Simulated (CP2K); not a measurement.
# CH3BrClGe (SMILES [CH3][Ge]([Cl])[Br]) at GFN2-xTB

Aim: the vertical ionisation energy of CH3BrClGe at GFN2-xTB, from 2 runs. 

The calculation is run with CP2K 2026.2.

1 further run of the same task is left out (set aside as unsound or not needed).

### Step 1. The structure to begin with

The species is CH3BrClGe (7 atoms), meant as a doublet with charge 0. SMILES: `[CH3][Ge]([Cl])[Br]`. Geometry: a rough force-field guess.

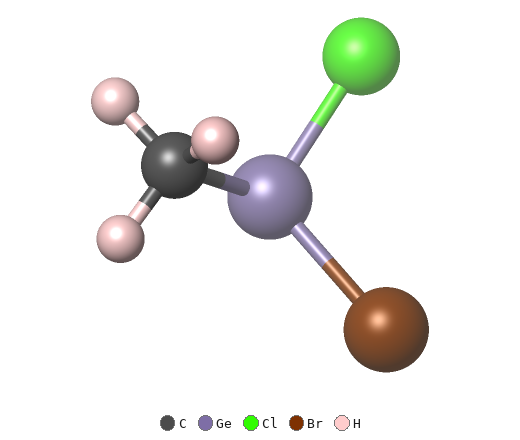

Viewed from a chosen angle; carbon dark grey, germanium purple, chlorine green, bromine brown, hydrogen pink.

### Step 2. Energy and forces at GFN2-xTB

File mol.inp:

```
&FORCE_EVAL
  METHOD QS
  &DFT
    CHARGE 0
    MULTIPLICITY 2
    UKS T
    &QS
      METHOD XTB
      EPS_DEFAULT 1.0E-10
      &XTB
        GFN_TYPE TBLITE
        &TBLITE
          METHOD GFN2
        &END TBLITE
        CHECK_ATOMIC_CHARGES F
      &END XTB
    &END QS
    &POISSON
      PERIODIC NONE
      POISSON_SOLVER ANALYTIC
    &END POISSON
    &SCF
      SCF_GUESS ATOMIC
      EPS_SCF 1.0E-06
      MAX_SCF 150
      ADDED_MOS 2
      &DIAGONALIZATION
        ALGORITHM STANDARD
      &END DIAGONALIZATION
      &MIXING
        METHOD DIRECT_P_MIXING
        ALPHA 0.4
      &END MIXING
    &END SCF
    &PRINT
      &MOMENTS
        PERIODIC F
        REFERENCE COM
        MAX_MOMENT 1
      &END MOMENTS
      &MO ON
        ENERGIES T
        OCCUPATION_NUMBERS T
        NDIGITS 6
        &EACH
          QS_SCF 0
        &END EACH
        ADD_LAST NUMERIC
      &END MO
      &HIRSHFELD OFF
      &END HIRSHFELD
    &END PRINT
  &END DFT
  &SUBSYS
    &CELL
      ABC [angstrom] 14.1 14.4 12.2
      PERIODIC NONE
    &END CELL
    &COORD
      UNIT bohr
      C     -0.8796675     1.2901160     0.5689965
      Ge     0.8033226    -0.9652721    -1.6629590
      Cl     4.7314963    -0.9359813    -0.7528669
      Br    -0.6653726    -4.9922785    -1.1102141
      H     -0.1978543     3.2937926     0.2524674
      H     -3.0133573     1.3940510     0.0697309
      H     -0.6627270     0.7868820     2.5484847
    &END COORD
    &TOPOLOGY
      &CENTER_COORDINATES
      &END CENTER_COORDINATES
    &END TOPOLOGY
  &END SUBSYS
  &PRINT
    &FORCES ON
    &END FORCES
  &END PRINT
&END FORCE_EVAL

&GLOBAL
  PROJECT_NAME mol
  RUN_TYPE ENERGY_FORCE
  PRINT_LEVEL MEDIUM
&END GLOBAL
```

On the command line:

```sh
$ OMP_NUM_THREADS=1 cp2k.psmp mol.inp > mol.out
```

The program printed:

```text
CP2K| version string:                                       CP2K version 2026.2
[...]
 GLOBAL| Method name                                                        CP2K
[...]
 GLOBAL| Run type                                                   ENERGY_FORCE
[...]
                             - Atoms:                                          7
[...]
                             - Spherical basis functions:                     34
[...]
 Number of electrons:                                                         13
[...]
  *** SCF run converged in    21 steps ***
[...]
  Fermi energy:                                                -0.36229819362405
[...]
 TB_DIPOLE| Moment [Debye]         -1.69880217       2.12314909      -0.06885364
 TB_DIPOLE| Derivative [a.u.]       0.00000000       0.00000000       0.00000000
[...]
 ENERGY| Total FORCE_EVAL ( QS ) energy [hartree]            -14.302003513374936
 FORCES| Atomic forces [hartree/bohr]
 FORCES|   Atom     x               y               z               |f|
 FORCES|      1 -4.73448975E-02  5.03628125E-02  1.38251048E-02   7.04917422E-02
 FORCES|      2  1.79121128E-02 -6.66258798E-03 -4.28712333E-02   4.69380071E-02
 FORCES|      3  8.46589366E-03 -8.67367174E-04  5.72910745E-03   1.02589645E-02
 FORCES|      4 -6.15822689E-03 -1.60840475E-02  6.65788513E-03   1.84647712E-02
 FORCES|      5 -3.75660020E-03 -2.27739605E-02  5.74572504E-03   2.37861026E-02
 FORCES|      6  3.17776368E-02 -4.92931381E-03  1.06293293E-02   3.38688496E-02
 FORCES|      7 -8.95918711E-04  9.54464374E-04  2.84081517E-04   1.33954279E-03
 FORCES| Sum    -9.08561421E-17  1.19262239E-18  9.05308814E-18
 FORCES| Total atomic force                                       9.13138505E-17
[...]
```

It took 0.52 s on 1 thread of Arm Neoverse N1, shared host; peak memory 0.14 GiB.

### Step 3. The singlet cation, same level

File job.inp:

```
&GLOBAL
    PROJECT job
    RUN_TYPE ENERGY_FORCE
    PRINT_LEVEL MEDIUM
&END
&FORCE_EVAL
    METHOD QUICKSTEP
    &DFT
        CHARGE 1
        MULTIPLICITY 1
        ! Quickstep
        &QS
            METHOD XTB
            EPS_DEFAULT 1.0E-10
            &XTB
                GFN_TYPE TBLITE
                &TBLITE
                    METHOD GFN2
                &END
                CHECK_ATOMIC_CHARGES F
            &END
        &END
        ! cluster boundary conditions
        &POISSON
            PERIODIC NONE
            POISSON_SOLVER ANALYTIC
        &END
        ! self-consistent field
        &SCF
            SCF_GUESS ATOMIC
            EPS_SCF 1.0E-06
            MAX_SCF 150
            ADDED_MOS 8
            &DIAGONALIZATION
                ALGORITHM STANDARD
            &END
            &MIXING
                METHOD DIRECT_P_MIXING
                ALPHA 0.4
            &END
            &SMEAR ON
                METHOD FERMI_DIRAC
                ELECTRONIC_TEMPERATURE [K] 300
            &END
        &END
        &PRINT
            &MOMENTS
                PERIODIC F
                REFERENCE COM
                MAX_MOMENT 1
            &END
            &MO ON
                ENERGIES T
                OCCUPATION_NUMBERS T
                NDIGITS 6
                &EACH
                    QS_SCF 0
                &END
                ADD_LAST NUMERIC
            &END
            &HIRSHFELD OFF
            &END
        &END
    &END
    &SUBSYS
        ! box in angstrom
        &CELL
            ABC [angstrom] 14.1 14.4 12.2
            PERIODIC NONE
        &END
        &COORD
            UNIT bohr
            C     -0.8796675     1.2901160     0.5689965
            Ge     0.8033226    -0.9652721    -1.6629590
            Cl     4.7314963    -0.9359813    -0.7528669
            Br    -0.6653726    -4.9922785    -1.1102141
            H     -0.1978543     3.2937926     0.2524674
            H     -3.0133573     1.3940510     0.0697309
            H     -0.6627270     0.7868820     2.5484847
        &END
        &TOPOLOGY
            &CENTER_COORDINATES
            &END
        &END
    &END
    ! extra output
    &PRINT
        &FORCES ON
        &END
    &END
&END
```

On the command line:

```sh
$ OMP_NUM_THREADS=1 cp2k.psmp job.inp > job.out
```

The program printed:

```text
CP2K| version string:                                       CP2K version 2026.2
[...]
 GLOBAL| Method name                                                        CP2K
[...]
 GLOBAL| Run type                                                   ENERGY_FORCE
[...]
                             - Atoms:                                          7
[...]
                             - Spherical basis functions:                     34
[...]
 Number of electrons:                                                         24
[...]
  *** SCF run converged in    29 steps ***
[...]
  Fermi energy:                                                -0.60093515578347
[...]
 TB_DIPOLE| Moment [Debye]         -1.45872798       5.26822834       1.76789278
 TB_DIPOLE| Derivative [a.u.]       0.00000000       0.00000000       0.00000000
[...]
 ENERGY| Total FORCE_EVAL ( QS ) energy [hartree]            -13.832996282459444
 FORCES| Atomic forces [hartree/bohr]
 FORCES|   Atom     x               y               z               |f|
 FORCES|      1 -5.14241509E-02  5.62149124E-02 -7.60975160E-03   7.65667552E-02
 FORCES|      2  3.53932579E-02 -2.80521673E-02  1.54504993E-02   4.77317999E-02
 FORCES|      3 -8.93858814E-03  1.19673335E-03 -1.32205573E-02   1.60035516E-02
 FORCES|      4 -2.91432261E-03 -1.13716466E-03 -8.42510249E-03   8.98714481E-03
 FORCES|      5 -2.66572877E-03 -1.79730628E-02  4.62779103E-03   1.87497613E-02
 FORCES|      6  2.67971818E-02 -3.89472674E-03  9.59540617E-03   2.87285515E-02
 FORCES|      7  3.75235072E-03 -6.35452425E-03 -4.18285159E-04   7.39155443E-03
 FORCES| Sum    -1.32706346E-16 -3.03576608E-17  1.00451331E-16
 FORCES| Total atomic force                                       1.69183426E-16
[...]
```

Run time: 0.5 s. Hardware: 1 thread of Arm Neoverse N1, shared host; peak memory 0.14 GiB.

### Step 4. Outcome

At GFN2-xTB:

| quantity | value |
| --- | --- |
| doublet CH3BrClGe: total energy | -14.30200 Eh |
| doublet CH3BrClGe: dipole moment (from atomic charges alone) | 2.72 D |
| doublet CH3BrClGe: HOMO energy (highest over α and β) | -9.99 eV |
| doublet CH3BrClGe: LUMO energy (lowest over α and β) | -9.73 eV |
| doublet CH3BrClGe: largest force on an atom | 3.625 eV/Å |
| singlet cation: total energy | -13.83300 Eh |
| singlet cation: HOMO energy | -17.15 eV |
| singlet cation: LUMO energy | -15.55 eV |
| singlet cation: HOMO–LUMO gap | 1.60 eV |
| singlet cation: largest force on an atom | 3.937 eV/Å |
| vertical ionisation energy (to the singlet cation) | 12.762 eV |

**Reading.** The vertical ionisation energy comes to 12.76 eV (1231 kJ/mol). The largest force (doublet CH3BrClGe) is 3.62 eV/Å: the shape isn't a stationary point for this species at this level. Only the singlet of the ionised species was computed; a triplet could lie lower. No empirical shift is applied, and without it xTB methods put this difference several eV too high. The dipole (doublet CH3BrClGe) comes from point charges on the atoms alone, without atomic dipoles, so it is partial.
